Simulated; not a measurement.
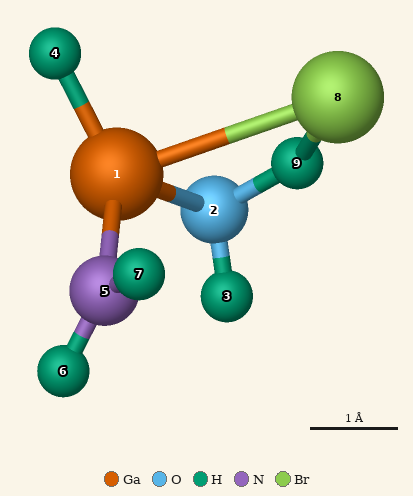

Figure 1. The starting structure (ball-and-stick view, seen at a tilt; atoms are numbered from 1 in the order of the input). Sticks mark near contacts.

# Run report: GaNH5BrO, geometry relaxation

- system: GaNH5BrO
- method: RKS B3LYP-D4/def2-SVP

The input holds or restrains some coordinates. It belongs to a series of runs on one base structure; here: pulled along the bonds that form and break, towards end B. Figures and captions count atoms from 1; the log counts them from 0 in places.

## Input
```yaml
crystal:
  periodic: [false, false, false]
  atoms:
    - { symbol: Ga, position_ang: [0.0, 0.0, 0.0] }
    - { symbol: O, position_ang: [0.0, 0.0, 2.14] }
    - { symbol: H, position_ang: [-0.9095, -0.2814, 2.4771] }
    - { symbol: H, position_ang: [1.3596, 0.0, -0.785] }
    - { symbol: "N", position_ang: [-1.6714, 0.0, -0.965] }
    - { symbol: H, position_ang: [-2.3403, -0.8164, -0.8664] }
    - { symbol: H, position_ang: [-1.9204, 0.8164, -1.5936] }
    - { symbol: Br, position_ang: [0.1219, 2.5784, 0.8577] }
    - { symbol: H, position_ang: [0.0593, 1.255, 2.016] }
basis:
  gaussian: { orbitals: def2-SVP }
hamiltonian:
  xc: b3lyp
  dispersion: d4
relax:
  f_tol: 0.15
  max_steps: 25
  restrain:
    - { distance: [0, 7], at: 2.42, k: 30.0 }
    - { distance: [8, 1], at: 1.01, k: 30.0 }
    - { distance: [0, 1], at: 2.99, k: 30.0 }
    - { distance: [8, 7], at: 2.75, k: 30.0 }
```

Hardware: 4 threads of Arm Neoverse V2, 24 GiB of memory available, shared host.

Launch command:
```bash
dft run input.yaml --threads 4 --pin off --max-ram 5120MiB --backend cpu --events-out ev --progress --plain --runs-dir out
```

## What the program printed
```
The last accepted step is kept in [file] (removed where the run ends without a failure and the disk answers)
Engine: dft, aarch64-unknown-linux-gnu
Functional definition: B3LYP
  parameter a0 = 0.2
  parameter ax = 0.72
  parameter ac = 0.81
  exchange = (1 - a0 - ax)*slater_x + ax*b88_x + a0*exact_x
  correlation = (1 - ac)*vwn_rpa_c + ac*lyp_c
1238 factors; integrals over basis functions are off by at most 3.3e-4 eV
mean field evaluation 1: about -126017.1803 eV, gradient 7.5e1 eV
mean field evaluation 2: about -125964.7348 eV, gradient 1.5e2 eV
mean field evaluation 4: about -126027.4214 eV, gradient 1.5e1 eV
mean field evaluation 8: about -126027.7949 eV, gradient 2.8e-1 eV
mean field evaluation 16: about -126027.7989 eV, gradient 1.0e-4 eV
mean field -126027.79886197 eV, -4631.4361834673 hartree, gradient 1.1e-5 eV, S^2 0.000000; 0 other end points of the search recorded, 0 dependent functions left out
the calculation of the forces begins
reference -126027.79913101 eV, -4631.4361933544 hartree; 43, 43 occupied and 74, 74 virtual orbitals, 1238 factors
relax step   1: F+E_penalty+E_count = -126028.11133255 eV  Δ(F+E_penalty+E_count) = +0.000e0 eV  max|allowed force component| = 1.754e0 eV/Å  E_restraint = 27.85115694 eV  max|allowed force component, restraints' pulls added| = 3.159e1 eV/Å  Δτ_max = 0.0000 Å  (29 SCF iters, accepted)
  distance Ga 0 - Br 7 = 2.7200 Å
  distance H 8 - O 1 = 1.2625 Å
  distance Ga 0 - O 1 = 2.1400 Å
  distance H 8 - Br 7 = 1.7598 Å
these checks for a lower state are left out or cut short: starts, cluster_reference, orbital_swaps, neighbouring_geometries, increment
1238 factors; integrals over basis functions are off by at most 3.6e-4 eV
mean field -126028.21359830 eV, -4631.4514247461 hartree, gradient 6.3e-5 eV, S^2 0.000000; 0 other end points of the search recorded, 0 dependent functions left out
[... from here on the field's lines of each further geometry are left out, up to the last ...]
relax step   2: F+E_penalty+E_count = -126028.51904507 eV  Δ(F+E_penalty+E_count) = -4.077e-1 eV  max|allowed force component| = 2.601e0 eV/Å  E_restraint = 12.65116272 eV  max|allowed force component, restraints' pulls added| = 1.986e1 eV/Å  Δτ_max = 0.1949 Å  (33 SCF iters, accepted)
relax step   3: F+E_penalty+E_count = -126028.88129307 eV  Δ(F+E_penalty+E_count) = -3.622e-1 eV  max|allowed force component| = 1.938e0 eV/Å  E_restraint = 3.71988981 eV  max|allowed force component, restraints' pulls added| = 8.998e0 eV/Å  Δτ_max = 0.1912 Å  (30 SCF iters, accepted)
relax step   4: F+E_penalty+E_count = -126029.07628095 eV  Δ(F+E_penalty+E_count) = -1.950e-1 eV  max|allowed force component| = 9.134e-1 eV/Å  E_restraint = 0.19485805 eV  max|allowed force component, restraints' pulls added| = 2.786e0 eV/Å  Δτ_max = 0.1947 Å  (29 SCF iters, accepted)
relax step   5: F+E_penalty+E_count = -126029.24760641 eV  Δ(F+E_penalty+E_count) = -1.713e-1 eV  max|allowed force component| = 1.280e0 eV/Å  E_restraint = 0.00597769 eV  max|allowed force component, restraints' pulls added| = 1.222e0 eV/Å  Δτ_max = 0.1945 Å  (30 SCF iters, accepted)
relax step   6: F+E_penalty+E_count = -126029.39457668 eV  Δ(F+E_penalty+E_count) = -1.470e-1 eV  max|allowed force component| = 1.056e0 eV/Å  E_restraint = 0.01210121 eV  max|allowed force component, restraints' pulls added| = 8.986e-1 eV/Å  Δτ_max = 0.1948 Å  (29 SCF iters, accepted)
relax step   7: F+E_penalty+E_count = -126029.46777719 eV  Δ(F+E_penalty+E_count) = -7.320e-2 eV  max|allowed force component| = 8.696e-1 eV/Å  E_restraint = 0.01457126 eV  max|allowed force component, restraints' pulls added| = 7.773e-1 eV/Å  Δτ_max = 0.2000 Å  (29 SCF iters, accepted)
relax step   8: F+E_penalty+E_count = -126029.49808358 eV  Δ(F+E_penalty+E_count) = -3.031e-2 eV  max|allowed force component| = 1.178e0 eV/Å  E_restraint = 0.01667623 eV  max|allowed force component, restraints' pulls added| = 1.178e0 eV/Å  Δτ_max = 0.1927 Å  (29 SCF iters, accepted)
relax step   9: F+E_penalty+E_count = -126029.53939899 eV  Δ(F+E_penalty+E_count) = -4.132e-2 eV  max|allowed force component| = 7.603e-1 eV/Å  E_restraint = 0.01753931 eV  max|allowed force component, restraints' pulls added| = 5.285e-1 eV/Å  Δτ_max = 0.1329 Å  (28 SCF iters, accepted)
relax step  10: F+E_penalty+E_count = -126029.54689125 eV  Δ(F+E_penalty+E_count) = -7.492e-3 eV  max|allowed force component| = 6.347e-1 eV/Å  E_restraint = 0.02207673 eV  max|allowed force component, restraints' pulls added| = 4.161e-1 eV/Å  Δτ_max = 0.0973 Å  (29 SCF iters, accepted)
relax step  11: F+E_penalty+E_count = -126029.54772573 eV  Δ(F+E_penalty+E_count) = -8.345e-4 eV  max|allowed force component| = 6.393e-1 eV/Å  E_restraint = 0.02095755 eV  max|allowed force component, restraints' pulls added| = 3.450e-1 eV/Å  Δτ_max = 0.0221 Å  (26 SCF iters, accepted)
relax step  12: F+E_penalty+E_count = -126029.51292434 eV  Δ(F+E_penalty+E_count) = +3.480e-2 eV  max|allowed force component| = 1.275e0 eV/Å  E_restraint = 0.01298042 eV  max|allowed force component, restraints' pulls added| = 1.275e0 eV/Å  Δτ_max = 0.1951 Å  (29 SCF iters, rejected (line search))
the calculation of the forces begins
reference -126029.25243916 eV, -4631.4896014438 hartree; 43, 43 occupied and 74, 74 virtual orbitals, 1238 factors
relax step  13: F+E_penalty+E_count = -126029.54713898 eV  Δ(F+E_penalty+E_count) = +5.867e-4 eV  max|allowed force component| = 7.686e-1 eV/Å  E_restraint = 0.01594849 eV  max|allowed force component, restraints' pulls added| = 1.373e-2 eV/Å  Δτ_max = 0.0321 Å  (26 SCF iters, accepted)
```

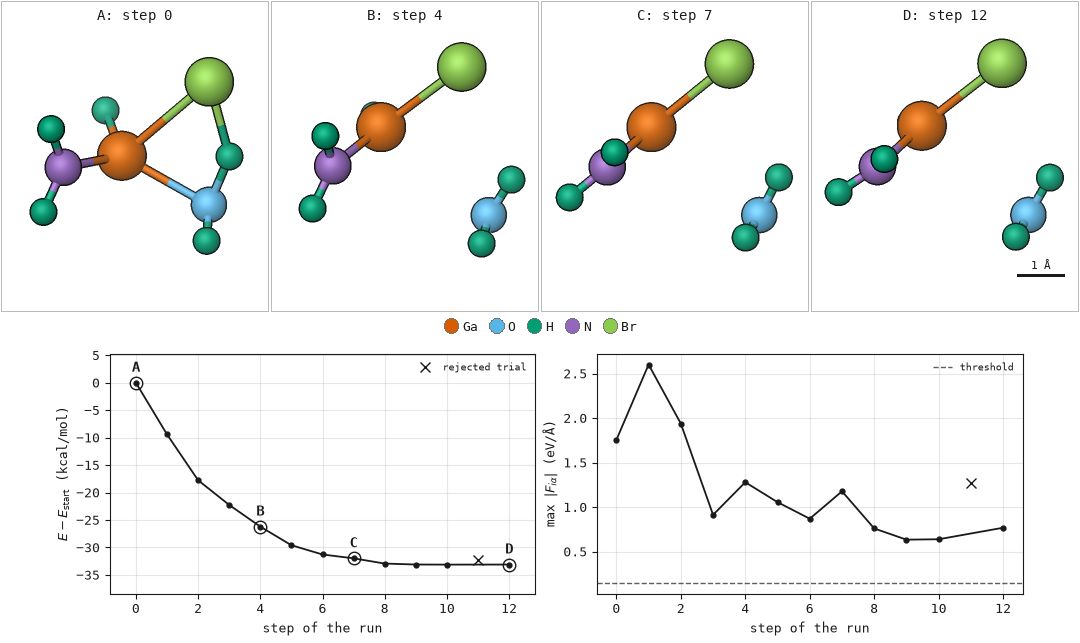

Figure 2. Frames of the restrained relaxation (ball-and-stick view, seen at a tilt) above the curves, on which the letters mark them (the first geometry is step 0 here and step 1 in the log).

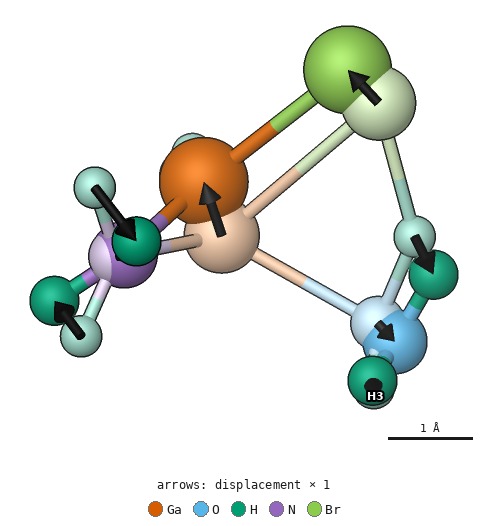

Figure 3. Start (faint) and end (solid) with the displacements as black arrows, at true length (ball-and-stick view, seen at a tilt). The two geometries are laid on each other by the best rigid fit. The largest move after the best rigid fit is that of H7, 0.88 Å. Largest moves by element: H 0.88 Å, Ga 0.69 Å, Br 0.54 Å, O 0.31 Å, N 0.10 Å. Among the contacts that change: Br8–H9 1.760 → 2.751 Å, Ga1–O2 2.140 → 2.976 Å, Ga1–Br8 2.720 → 2.402 Å, O2–H9 1.263 → 0.987 Å. Bonds break: Br8–H9 (1.76 → 2.75 Å), Ga1–O2 (2.14 → 2.98 Å). Among the angles that change: H4–Ga1–Br8 96.8° → 119.9°, H4–Ga1–N5 120.0° → 129.5°, N5–Ga1–Br8 101.3° → 110.3°. Over 12 geometry steps the energy falls by 33.1 kcal/mol. Largest force component: 1.8 eV/Å at the start, 0.77 eV/Å at the end. The line search rejected the trial step at point 11 (counted from 0) and went back. (Atoms are counted from 1 in the order of the input.)

```
  distance Ga 0 - Br 7 = 2.4016 Å
  distance H 8 - O 1 = 0.9868 Å
  distance Ga 0 - O 1 = 2.9764 Å
  distance H 8 - Br 7 = 2.7506 Å
1238 factors; integrals over basis functions are off by at most 7.2e-4 eV
mean field -126029.25217183 eV, -4631.4895916196 hartree, gradient 5.9e-5 eV, S^2 0.000000; 1 other end points of the search recorded, 0 dependent functions left out
the calculation of the forces begins
reference -126029.25243916 eV, -4631.4896014438 hartree; 43, 43 occupied and 74, 74 virtual orbitals, 1238 factors
Total energy: -126029.54740631 eV, -4631.5004412866 hartree
Atom 0 at     0.096368     0.466534    -0.503468 Å, force    -0.009051     0.450775     0.599189 eV/Å
Atom 1 at    -0.102653    -0.033905     2.423823 Å, force     0.133962     0.768636    -0.393406 eV/Å
Atom 2 at    -1.068775    -0.102422     2.424685 Å, force    -0.006132    -0.009527    -0.000591 eV/Å
Atom 3 at     1.397023    -0.331124    -0.750943 Å, force    -0.000972    -0.004150    -0.005649 eV/Å
Atom 4 at    -1.615572     0.028509    -0.893745 Å, force     0.002911     0.000427     0.006198 eV/Å
Atom 5 at    -1.897609    -0.833708    -1.346525 Å, force     0.002510    -0.013727    -0.006793 eV/Å
Atom 6 at    -2.371090     0.703021    -0.839517 Å, force     0.000553     0.008630    -0.002131 eV/Å
Atom 7 at     0.212176     2.714052     0.334974 Å, force    -0.023514    -0.504639    -0.197060 eV/Å
Atom 8 at     0.049332     0.941044     2.431517 Å, force    -0.100267    -0.696425     0.000243 eV/Å
Dipole moment:    -0.500365    -0.289670    -0.158043 e Å
```

## Trajectory as extended XYZ (Å, eV, eV/Å), 13 frames, from step=1 to step=13
```
9
Properties=species:S:1:pos:R:3:forces:R:3 step=1 energy=-126028.11133
Ga    0.0000    0.0000    0.0000   -1.1732   1.7522  -0.4179
O     0.0000    0.0000    2.1400   -1.3684   0.5010  -0.9470
H    -0.9095   -0.2814    2.4771    1.4895   0.6765  -0.4705
H     1.3596    0.0000   -0.7850    0.0143  -0.5460   0.5065
N    -1.6714    0.0000   -0.9650    0.2835  -0.8147   0.7255
H    -2.3403   -0.8164   -0.8664    0.8209   1.7545  -0.5365
H    -1.9204    0.8164   -1.5936    0.1838  -1.5639   1.1613
Br    0.1219    2.5784    0.8577    0.0364  -0.0397  -0.0437
H     0.0593    1.2550    2.0160   -0.2867  -1.7197   0.0224
9
Properties=species:S:1:pos:R:3:forces:R:3 step=2 energy=-126028.51904
Ga   -0.0019    0.0941   -0.1207   -1.0561   2.0840   0.1854
O     0.0046    0.0027    2.2809   -0.1308   1.8072  -1.6306
H    -0.9141   -0.2802    2.4817    0.4392   0.6359   0.0797
H     1.3670   -0.0048   -0.7862    0.5180  -0.6401   0.2234
N    -1.6743   -0.0026   -0.9660    0.2390  -0.5961   0.4540
H    -2.3354   -0.8051   -0.8699    0.5879   1.2651  -0.4579
H    -1.9218    0.8040   -1.5857   -0.0504  -1.1437   0.9173
Br    0.1252    2.6393    0.7071   -0.0635  -0.8109  -0.1598
H     0.0498    1.1045    2.1395   -0.4833  -2.6014   0.3886
9
Properties=species:S:1:pos:R:3:forces:R:3 step=3 energy=-126028.88129
Ga   -0.0082    0.2142   -0.2457   -0.4884   1.9382   0.4961
O     0.0130    0.0038    2.4102   -0.0458  -0.8959  -0.9727
H    -0.9174   -0.2720    2.4877    0.1776   0.4592   0.1745
H     1.3796   -0.0154   -0.7858    0.7010  -0.6820   0.0962
N    -1.6751   -0.0059   -0.9664    0.0801  -0.2118   0.1300
H    -2.3290   -0.7945   -0.8744    0.3436   0.7320  -0.3623
H    -1.9262    0.7922   -1.5756   -0.3513  -0.7785   0.6193
Br    0.1253    2.6627    0.5594   -0.1332  -0.9477  -0.2798
H     0.0373    0.9668    2.2715   -0.2836   0.3864   0.0988
9
Properties=species:S:1:pos:R:3:forces:R:3 step=4 energy=-126029.07628
Ga   -0.0045    0.3660   -0.3676    0.2623   0.8953   0.4436
O     0.0118   -0.0508    2.5190   -0.0336  -0.9134  -0.6574
H    -0.9299   -0.2771    2.5037   -0.0112   0.1575   0.1541
H     1.4113   -0.0525   -0.7787    0.2181  -0.4784   0.1567
N    -1.6741   -0.0009   -0.9711    0.2394   0.1621   0.0476
H    -2.3117   -0.7859   -0.8818    0.1493   0.1875  -0.2343
H    -1.9628    0.7797   -1.5621   -0.6339  -0.3294   0.2386
Br    0.1181    2.6726    0.4037   -0.1281  -0.5152  -0.1382
H     0.0410    0.9009    2.4156   -0.0624   0.8341  -0.0108
9
Properties=species:S:1:pos:R:3:forces:R:3 step=5 energy=-126029.24761
Ga    0.0566    0.4557   -0.5007    0.1978   0.1166   0.7040
O    -0.0215   -0.0899    2.4301   -0.8835   1.2376  -0.1713
H    -0.9836   -0.2398    2.5998    0.8890   0.1000  -0.1699
H     1.4617   -0.1814   -0.7620   -0.2482  -0.0143   0.1040
N    -1.6405    0.0077   -0.9904   -0.0741   1.2223  -0.4813
H    -2.2065   -0.8310   -0.9195    0.1773   0.0678  -0.1840
H    -2.1063    0.8246   -1.4388   -0.0399  -1.0357   0.6336
Br    0.0966    2.6981    0.3796   -0.0061  -0.4143  -0.2973
H     0.0427    0.9081    2.4828   -0.0124  -1.2798  -0.1378
9
Properties=species:S:1:pos:R:3:forces:R:3 step=6 energy=-126029.39458
Ga    0.0714    0.4584   -0.4888   -0.0029   0.1588   0.5122
O    -0.0478   -0.0909    2.4364    0.4482   1.0559  -0.5196
H    -0.9854   -0.2072    2.6061   -0.4549  -0.1276   0.0630
H     1.4466   -0.2261   -0.7235   -0.1159  -0.0367   0.0917
N    -1.6181    0.0229   -1.0089   -0.2521   0.8986  -0.1801
H    -2.1225   -0.8608   -1.0308    0.2261   0.1926  -0.1252
H    -2.1907    0.8475   -1.2647    0.1423  -0.8704   0.3647
Br    0.1057    2.7130    0.3432   -0.0055  -0.4517  -0.2325
H     0.0399    0.8953    2.4118    0.0147  -0.8195   0.0260
9
Properties=species:S:1:pos:R:3:forces:R:3 step=7 energy=-126029.46778
Ga    0.1016    0.4572   -0.5039   -0.0612   0.2902   0.5578
O    -0.0841   -0.0809    2.4188    0.1892   0.8696  -0.4578
H    -1.0428   -0.1860    2.4801   -0.1204  -0.0400  -0.0091
H     1.4650   -0.2449   -0.7222   -0.0856  -0.0598   0.0295
N    -1.6163    0.0342   -0.9173   -0.4335   0.2681  -0.1431
H    -2.0445   -0.8832   -1.0957    0.3222   0.6281  -0.0226
H    -2.2458    0.8386   -1.0727    0.2309  -0.7773   0.1986
Br    0.1440    2.7165    0.3124   -0.0001  -0.4576  -0.2147
H     0.0222    0.9006    2.3811   -0.0414  -0.7212   0.0615
9
Properties=species:S:1:pos:R:3:forces:R:3 step=8 energy=-126029.49808
Ga    0.0970    0.4384   -0.4953    0.0687   0.4102   0.5206
O    -0.0821   -0.0462    2.4403   -0.1175   0.6466  -0.4567
H    -1.0494   -0.1468    2.4249    0.1883   0.0151   0.0150
H     1.4437   -0.2878   -0.7219   -0.0576  -0.0579   0.0152
N    -1.6189    0.0261   -0.8982   -0.7172  -0.3737  -0.3359
H    -1.9863   -0.8739   -1.2791    0.4003   1.1779   0.4094
H    -2.2930    0.8089   -0.9067    0.3034  -0.7686  -0.0373
Br    0.1525    2.7023    0.3042   -0.0079  -0.4643  -0.1688
H     0.0357    0.9310    2.4126   -0.0606  -0.5853   0.0385
9
Properties=species:S:1:pos:R:3:forces:R:3 step=9 energy=-126029.53940
Ga    0.1073    0.4660   -0.4985    0.1697   0.4649   0.5600
O    -0.0839   -0.0138    2.4318    0.0533   0.7603  -0.4149
H    -1.0355   -0.1889    2.4758    0.0064   0.0207  -0.0120
H     1.4013   -0.3467   -0.7702   -0.0801   0.0441   0.0416
N    -1.6019    0.0491   -0.8943   -0.5285  -0.2470  -0.2044
H    -1.9137   -0.8181   -1.3297    0.2261   0.0865   0.0888
H    -2.3729    0.7117   -0.8638    0.1933   0.0836   0.0927
Br    0.2322    2.7209    0.3117   -0.0151  -0.5003  -0.1725
H    -0.0336    0.9718    2.4181   -0.0251  -0.7128   0.0208
9
Properties=species:S:1:pos:R:3:forces:R:3 step=10 energy=-126029.54689
Ga    0.0952    0.4777   -0.5085    0.0325   0.3852   0.6347
O    -0.0990   -0.0324    2.4169    0.3978   0.5246  -0.3982
H    -1.0583   -0.1019    2.4519   -0.3045  -0.0237   0.0093
H     1.3864   -0.3484   -0.7169   -0.0014   0.0386  -0.0382
N    -1.6068    0.0419   -0.9286   -0.0564  -0.1678  -0.0690
H    -1.8997   -0.8224   -1.3736    0.0976   0.0010   0.0291
H    -2.3821    0.6806   -0.8162   -0.0811   0.1750   0.0153
Br    0.2066    2.7211    0.3366   -0.0176  -0.5030  -0.1971
H     0.0568    0.9358    2.4192   -0.0669  -0.4298   0.0141
9
Properties=species:S:1:pos:R:3:forces:R:3 step=11 energy=-126029.54773
Ga    0.0989    0.4774   -0.5101    0.0208   0.4112   0.6393
O    -0.1101   -0.0362    2.4134    0.3792   0.5659  -0.3912
H    -1.0712   -0.0963    2.4404   -0.2606  -0.0186  -0.0016
H     1.3925   -0.3372   -0.7339    0.0179   0.0144  -0.0328
N    -1.6068    0.0350   -0.9077   -0.0317  -0.1617  -0.0701
H    -1.8969   -0.8268   -1.3587    0.0786  -0.0021   0.0219
H    -2.3759    0.6837   -0.8142   -0.1001   0.1694   0.0167
Br    0.2141    2.7207    0.3361   -0.0213  -0.5039  -0.1989
H     0.0546    0.9316    2.4155   -0.0827  -0.4746   0.0167
9
Properties=species:S:1:pos:R:3:forces:R:3 step=12 energy=-126029.51292 accepted=F
Ga    0.0894    0.4501   -0.4834    0.1088   0.5807   0.5664
O    -0.1027   -0.0225    2.4490   -1.0887   0.7133  -0.6875
H    -1.0783   -0.0794    2.2461    1.2751   0.1395   0.3405
H     1.3974   -0.3108   -0.7788    0.0377  -0.0771   0.0143
N    -1.6291    0.0004   -0.8309   -0.1561   0.2103   0.0729
H    -1.9009   -0.8437   -1.3200   -0.0300  -0.0752  -0.0446
H    -2.3622    0.7085   -0.8461    0.1213  -0.1544   0.0233
Br    0.2233    2.6963    0.3607   -0.0539  -0.4973  -0.2248
H     0.0623    0.9531    2.4842   -0.2141  -0.8397  -0.0604
9
Properties=species:S:1:pos:R:3:forces:R:3 step=13 energy=-126029.54714
Ga    0.0964    0.4665   -0.5035   -0.0091   0.4508   0.5992
O    -0.1027   -0.0339    2.4238    0.1340   0.7686  -0.3934
H    -1.0688   -0.1024    2.4247   -0.0061  -0.0095  -0.0006
H     1.3970   -0.3311   -0.7509   -0.0010  -0.0042  -0.0056
N    -1.6156    0.0285   -0.8937    0.0029   0.0004   0.0062
H    -1.8976   -0.8337   -1.3465    0.0025  -0.0137  -0.0068
H    -2.3711    0.7030   -0.8395    0.0006   0.0086  -0.0021
Br    0.2122    2.7141    0.3350   -0.0235  -0.5046  -0.1971
H     0.0493    0.9410    2.4315   -0.1003  -0.6964   0.0002
```

## Summary

- outcome: converged under the restraints of the input
- total energy: −126029.5474 eV
- mean-field energy: −126029.2524 eV
- largest force (length of the vector) at the end, held atoms and coordinates included: 0.874 eV/Å
- wall time: 32 s (CPU time 2 min)
- peak memory: 0.32 GiB
